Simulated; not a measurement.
# How the atoms sit in TlAgI₂

TlAgI₂, tetragonal, space group P4̄m2 (No. 115); a = 4.751 Å and c = 7.662 Å. The picture shows the structure after relaxing cell and atoms with PBEsol.

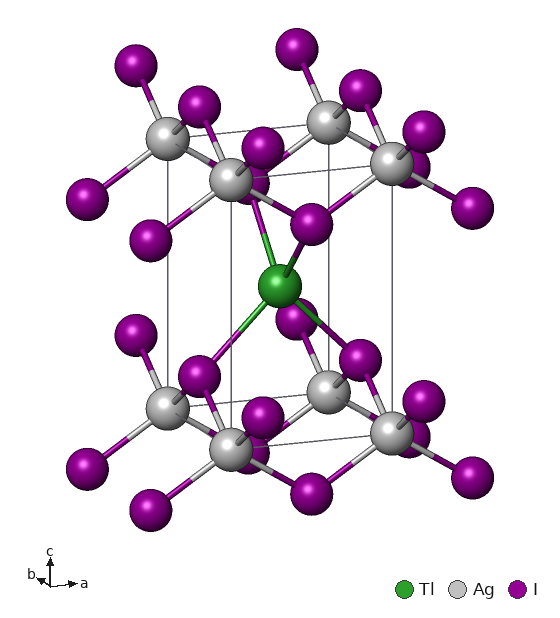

The frame is the conventional cell. Atoms beyond the cell are drawn where they complete the neighbours of those inside.

**How many I atoms surround each Tl, and how far away?** Four I, 3.33 Å away.

**By how many I atoms is Ag surrounded, and in which shape?** Four I, at the corners of a tetrahedron, 2.81 Å away.

This arrangement was built for the calculation; it isn't taken from a measured crystal.

Run time: 13 s on 4 threads of Arm Neoverse V2, shared host (cell relaxation, PBEsol, TlAgI2, 4 atoms, k-mesh 6×6×4, cutoff 420 eV).
